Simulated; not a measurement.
# Geometry relaxation, with input and output: SiNH$_{4}$ (charge −1)

System: SiNH$_{4}$, charge −1.
Method: PBE0/def2-SVP, RKS.

The geometry comes from this level: PBE0-D4/def2-TZVP. Figures and captions count atoms from 1; the log counts them from 0 in places.

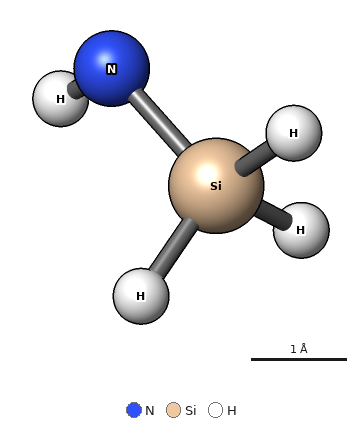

Fig. 1: The input geometry (ball-and-stick view, seen at a tilt). Bond lengths as drawn: H–N 1.02 Å, H–Si 1.48 to 1.49 Å and N–Si 1.75 Å.

The input:
```yaml
crystal:
  periodic: [false, false, false]
  atoms:
    - {symbol: "N", position_ang: [0.592100, -0.835200, 0.909500]}
    - {symbol: Si, position_ang: [-0.203700, 0.347600, -0.110000]}
    - {symbol: H, position_ang: [0.922800, -1.640700, 0.372700]}
    - {symbol: H, position_ang: [-1.310600, -0.282300, -0.885500]}
    - {symbol: H, position_ang: [0.789500, 0.911800, -1.068900]}
    - {symbol: H, position_ang: [-0.748100, 1.434800, 0.736200]}
basis:
  gaussian:
    orbitals: def2-SVP
total_charge: -1
hamiltonian:
  xc: pbe0
relax: {}
```

Machine: 1 thread of Arm Neoverse V2, 112 GiB of memory available, shared host.

Launch command:
```bash
dft run input.yaml --threads 1 --pin off --max-ram 3480MiB --events-out events.jsonl --progress --plain --runs-dir runs
```

Log:
```
The last accepted step is kept in runs//last_step.txt (removed where the run ends without a failure and the disk answers)
Functional definition: PBE0
  name "PBE0"
  parameter a = 0.25
  parameter kappa = 0.804
  parameter beta = 0.06672455060314922
  exchange = (1 - a)*pbe_x(kappa = kappa, mu = beta*pi^2/3) + a*exact_x
  correlation = pbe_c(beta = beta)
554 factors; integrals over basis functions are off by at most 2.3e-4 eV
mean field evaluation 1: about -9421.1738 eV, gradient 2.8e1 eV
mean field evaluation 2: about -9414.0815 eV, gradient 5.9e1 eV
mean field evaluation 4: about -9422.8826 eV, gradient 5.5e-1 eV
mean field evaluation 8: about -9422.8839 eV, gradient 4.9e-3 eV
mean field -9422.88392012 eV, -346.2845970043 hartree, gradient 1.5e-5 eV, S^2 0.000000; 0 other end points of the search recorded, 0 dependent functions left out
the calculation of the forces begins
reference -9422.88394346 eV, -346.2845978618 hartree; 13, 13 occupied and 39, 39 virtual orbitals, 554 factors
relax step   1: F+E_penalty+E_count = -9422.88392012 eV  Δ(F+E_penalty+E_count) = +0.000e0 eV  max|allowed force component| = 3.813e0 eV/Å  Δτ_max = 0.0000 Å  (22 SCF iters, accepted)
these checks for a lower state are left out or cut short: starts, cluster_reference, orbital_swaps, neighbouring_geometries, increment
554 factors; integrals over basis functions are off by at most 2.5e-4 eV
mean field evaluation 16: about -9423.3465 eV, gradient 2.1e-1 eV
mean field -9423.34679577 eV, -346.3016073707 hartree, gradient 2.4e-5 eV, S^2 0.000000; 0 other end points of the search recorded, 0 dependent functions left out
the calculation of the forces begins
reference -9423.34681932 eV, -346.3016082361 hartree; 13, 13 occupied and 39, 39 virtual orbitals, 554 factors
relax step   2: F+E_penalty+E_count = -9423.34679577 eV  Δ(F+E_penalty+E_count) = -4.629e-1 eV  max|allowed force component| = 9.620e-1 eV/Å  Δτ_max = 0.1930 Å  (25 SCF iters, accepted)
these checks for a lower state are left out or cut short: starts, cluster_reference, orbital_swaps, neighbouring_geometries, increment
554 factors; integrals over basis functions are off by at most 2.5e-4 eV
mean field -9423.38788486 eV, -346.3031173669 hartree, gradient 2.1e-5 eV, S^2 0.000000; 0 other end points of the search recorded, 0 dependent functions left out
the calculation of the forces begins
reference -9423.38790844 eV, -346.3031182333 hartree; 13, 13 occupied and 39, 39 virtual orbitals, 554 factors
relax step   3: F+E_penalty+E_count = -9423.38788486 eV  Δ(F+E_penalty+E_count) = -4.109e-2 eV  max|allowed force component| = 3.956e-1 eV/Å  Δτ_max = 0.0406 Å  (23 SCF iters, accepted)
these checks for a lower state are left out or cut short: starts, cluster_reference, orbital_swaps, neighbouring_geometries, increment
554 factors; integrals over basis functions are off by at most 2.4e-4 eV
mean field -9423.39215396 eV, -346.3032742533 hartree, gradient 9.5e-6 eV, S^2 0.000000; 0 other end points of the search recorded, 0 dependent functions left out
the calculation of the forces begins
reference -9423.39217755 eV, -346.3032751203 hartree; 13, 13 occupied and 39, 39 virtual orbitals, 554 factors
relax step   4: F+E_penalty+E_count = -9423.39215396 eV  Δ(F+E_penalty+E_count) = -4.269e-3 eV  max|allowed force component| = 1.141e-1 eV/Å  Δτ_max = 0.0122 Å  (22 SCF iters, accepted)
these checks for a lower state are left out or cut short: starts, cluster_reference, orbital_swaps, neighbouring_geometries, increment
554 factors; integrals over basis functions are off by at most 2.3e-4 eV
mean field evaluation 32: about -9423.3927 eV, gradient 4.8e-3 eV
mean field -9423.39336603 eV, -346.3033187961 hartree, gradient 1.7e-5 eV, S^2 0.000000; 0 other end points of the search recorded, 0 dependent functions left out
the calculation of the forces begins
reference -9423.39338971 eV, -346.3033196663 hartree; 13, 13 occupied and 39, 39 virtual orbitals, 554 factors
relax step   5: F+E_penalty+E_count = -9423.39336603 eV  Δ(F+E_penalty+E_count) = -1.212e-3 eV  max|allowed force component| = 1.223e-1 eV/Å  Δτ_max = 0.0244 Å  (22 SCF iters, accepted)
these checks for a lower state are left out or cut short: starts, cluster_reference, orbital_swaps, neighbouring_geometries, increment
554 factors; integrals over basis functions are off by at most 2.3e-4 eV
mean field -9423.39362881 eV, -346.3033284530 hartree, gradient 1.1e-5 eV, S^2 0.000000; 0 other end points of the search recorded, 0 dependent functions left out
the calculation of the forces begins
reference -9423.39365247 eV, -346.3033293225 hartree; 13, 13 occupied and 39, 39 virtual orbitals, 554 factors
relax step   6: F+E_penalty+E_count = -9423.39362881 eV  Δ(F+E_penalty+E_count) = -2.628e-4 eV  max|allowed force component| = 7.589e-2 eV/Å  Δτ_max = 0.0144 Å  (22 SCF iters, accepted)
these checks for a lower state are left out or cut short: starts, cluster_reference, orbital_swaps, neighbouring_geometries, increment
554 factors; integrals over basis functions are off by at most 2.3e-4 eV
mean field -9423.39397323 eV, -346.3033411105 hartree, gradient 1.3e-5 eV, S^2 0.000000; 0 other end points of the search recorded, 0 dependent functions left out
the calculation of the forces begins
reference -9423.39399689 eV, -346.3033419798 hartree; 13, 13 occupied and 39, 39 virtual orbitals, 554 factors
relax step   7: F+E_penalty+E_count = -9423.39397323 eV  Δ(F+E_penalty+E_count) = -3.444e-4 eV  max|allowed force component| = 7.029e-3 eV/Å  Δτ_max = 0.0079 Å  (22 SCF iters, accepted)
```

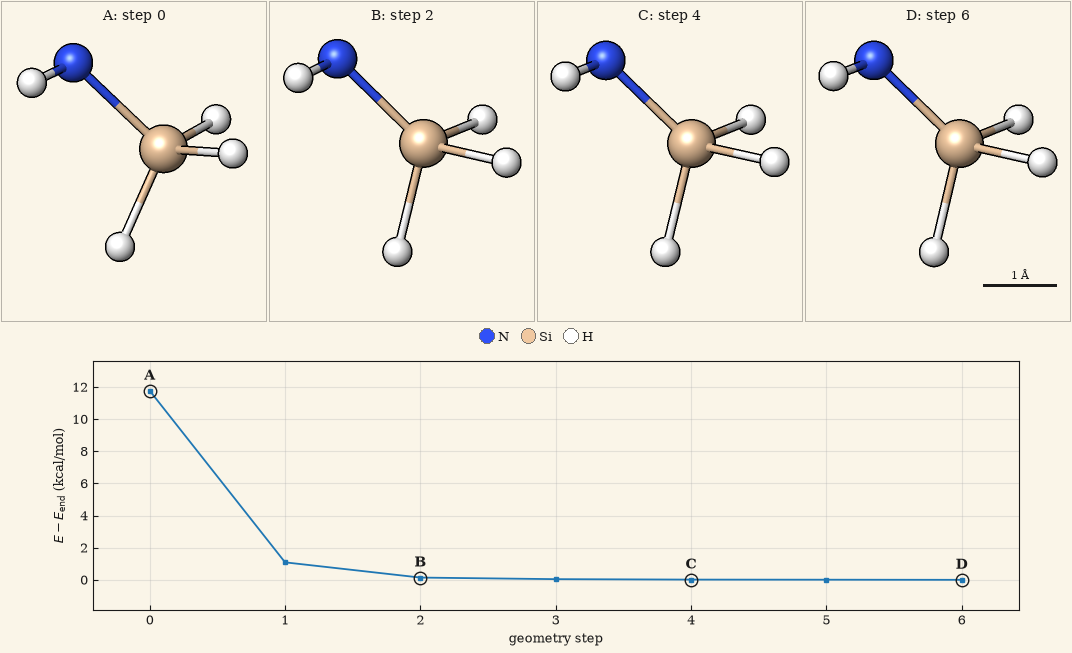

Fig. 2: Frames of the relaxation (ball-and-stick view, seen at a tilt) above the curves, on which the letters mark them (the first geometry is step 0 here and step 1 in the log).

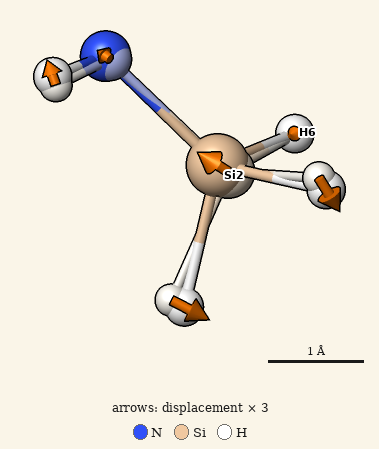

Fig. 3: Start (faint) and end (solid) with the displacements as orange arrows, magnified 3 times (ball-and-stick view, seen at a tilt). The two geometries are laid on each other by the best rigid fit. The largest moves after the best rigid fit, 0.16 Å, are those of H4 and H5. Largest moves by element: H 0.16 Å, Si 0.15 Å, N 0.07 Å. Among the contacts that change: N1–Si2 1.753 → 1.664 Å, Si2–H4 1.491 → 1.558 Å, Si2–H6 1.481 → 1.525 Å. Among the angles that change: N1–Si2–H5 109.1° → 122.0°, H4–Si2–H5 108.6° → 97.0°, N1–Si2–H4 110.8° → 122.0°. Over 6 geometry steps the energy falls by 11.8 kcal/mol. Largest force component: 3.8 eV/Å at the start, 0.007 eV/Å at the end. (Atoms are counted from 1 in the order of the input.)

```
554 factors; integrals over basis functions are off by at most 2.3e-4 eV
mean field -9423.39397323 eV, -346.3033411105 hartree, gradient 1.3e-5 eV, S^2 0.000000; 1 other end points of the search recorded, 0 dependent functions left out
the calculation of the forces begins
reference -9423.39399689 eV, -346.3033419798 hartree; 13, 13 occupied and 39, 39 virtual orbitals, 554 factors
Total energy: -9423.39399689 eV, -346.3033419798 hartree
Atom 0 at     0.578720    -0.868240     0.966532 Å, force     0.002583    -0.006763    -0.001675 eV/Å
Atom 1 at    -0.132164     0.228990    -0.062973 Å, force    -0.001473     0.001844    -0.007029 eV/Å
Atom 2 at     0.975129    -1.663222     0.453398 Å, force    -0.001747     0.006429     0.003588 eV/Å
Atom 3 at    -1.342310    -0.152559    -0.967206 Å, force    -0.002227    -0.000516     0.002712 eV/Å
Atom 4 at     0.684238     0.990038    -1.150341 Å, force     0.002319     0.000144     0.002553 eV/Å
Atom 5 at    -0.721613     1.400993     0.714589 Å, force     0.000545    -0.001138    -0.000149 eV/Å
Dipole moment:     0.006639    -0.053574    -0.243766 e Å
```

Trajectory as extended XYZ (Å, eV, eV/Å), 7 frames, from step=1 to step=7:
```
6
Properties=species:S:1:pos:R:3:forces:R:3 step=1 energy=-9422.88392
N     0.5921   -0.8352    0.9095   -1.1062   1.7480  -0.2239
Si   -0.2037    0.3476   -0.1100    2.5090  -3.8128   2.4376
H     0.9228   -1.6407    0.3727   -0.0374  -0.0163  -0.3549
H    -1.3106   -0.2823   -0.8855   -0.8744   0.4846  -0.8752
H     0.7895    0.9118   -1.0689   -0.1542   0.9840  -0.9958
H    -0.7481    1.4348    0.7362   -0.3369   0.6126   0.0122
6
Properties=species:S:1:pos:R:3:forces:R:3 step=2 energy=-9423.34680
N     0.6030   -0.8898    1.0106   -0.5905   0.9152  -0.9620
Si   -0.1239    0.2246   -0.0706    0.4347  -0.6784   0.6602
H     0.9648   -1.6784    0.4594    0.0470  -0.0682  -0.0129
H    -1.3468   -0.1340   -0.9726    0.1026  -0.1158   0.0541
H     0.6636    1.0249   -1.1618    0.0522  -0.1767   0.0988
H    -0.7187    1.3887    0.6890   -0.0461   0.1239   0.1618
6
Properties=species:S:1:pos:R:3:forces:R:3 step=3 energy=-9423.38789
N     0.5869   -0.8691    0.9881   -0.1762   0.2462  -0.3956
Si   -0.1304    0.2311   -0.0610    0.1717  -0.2523   0.2574
H     0.9562   -1.6536    0.4339    0.0225  -0.0126   0.0790
H    -1.3343   -0.1634   -0.9686    0.0097   0.0051   0.0258
H     0.6842    0.9909   -1.1535   -0.0052  -0.0221   0.0386
H    -0.7206    1.4001    0.7150   -0.0225   0.0357  -0.0053
6
Properties=species:S:1:pos:R:3:forces:R:3 step=4 energy=-9423.39215
N     0.5810   -0.8659    0.9780    0.0209  -0.0572  -0.1141
Si   -0.1299    0.2281   -0.0585   -0.0237   0.0432   0.0309
H     0.9607   -1.6502    0.4311    0.0108   0.0046   0.0957
H    -1.3361   -0.1643   -0.9621   -0.0040   0.0069  -0.0049
H     0.6894    0.9848   -1.1461   -0.0014  -0.0003  -0.0026
H    -0.7230    1.4035    0.7116   -0.0027   0.0027  -0.0050
6
Properties=species:S:1:pos:R:3:forces:R:3 step=5 energy=-9423.39337
N     0.5808   -0.8697    0.9646   -0.0646   0.1223   0.0299
Si   -0.1328    0.2317   -0.0613    0.0374  -0.0625   0.0079
H     0.9714   -1.6632    0.4488    0.0286  -0.0539  -0.0405
H    -1.3426   -0.1608   -0.9638    0.0139   0.0358   0.0044
H     0.6901    0.9905   -1.1481   -0.0353  -0.0008   0.0123
H    -0.7248    1.4073    0.7139    0.0199  -0.0409  -0.0140
6
Properties=species:S:1:pos:R:3:forces:R:3 step=6 energy=-9423.39363
N     0.5764   -0.8657    0.9647    0.0412  -0.0759  -0.0169
Si   -0.1326    0.2286   -0.0679   -0.0036   0.0097   0.0237
H     0.9778   -1.6651    0.4606   -0.0226   0.0442   0.0143
H    -1.3459   -0.1505   -0.9689    0.0069   0.0001  -0.0056
H     0.6843    0.9933   -1.1523   -0.0035  -0.0080  -0.0041
H    -0.7180    1.3953    0.7179   -0.0183   0.0300  -0.0113
6
Properties=species:S:1:pos:R:3:forces:R:3 step=7 energy=-9423.39397
N     0.5787   -0.8682    0.9665    0.0026  -0.0068  -0.0017
Si   -0.1322    0.2290   -0.0630   -0.0015   0.0018  -0.0070
H     0.9751   -1.6632    0.4534   -0.0017   0.0064   0.0036
H    -1.3423   -0.1526   -0.9672   -0.0022  -0.0005   0.0027
H     0.6842    0.9900   -1.1503    0.0023   0.0001   0.0026
H    -0.7216    1.4010    0.7146    0.0005  -0.0011  -0.0001
```

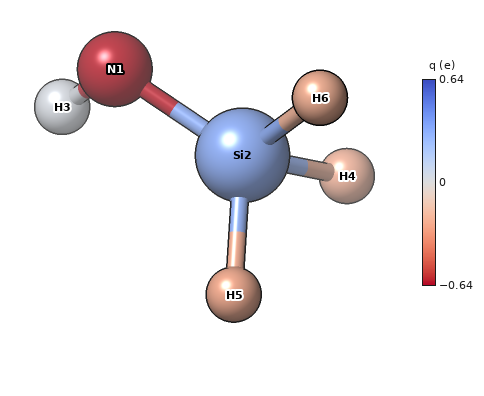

Fig. 4: Mulliken charges, as the colour of each atom (ball-and-stick view, seen at a tilt; atoms are numbered from 1 in the order of the input). By element: N −0.61, Si +0.32 and H −0.26 to +0.03 e.

Key numbers:

| quantity | value |
| --- | --- |
| outcome | converged |
| total energy | −346.303342 hartree |
| basis functions | 52 |
| largest force | 0.008 eV/Å |
| SCF solution under orbital rotations | stable |
| wall time | 8.1 s |
| peak memory | 0.1 GiB |
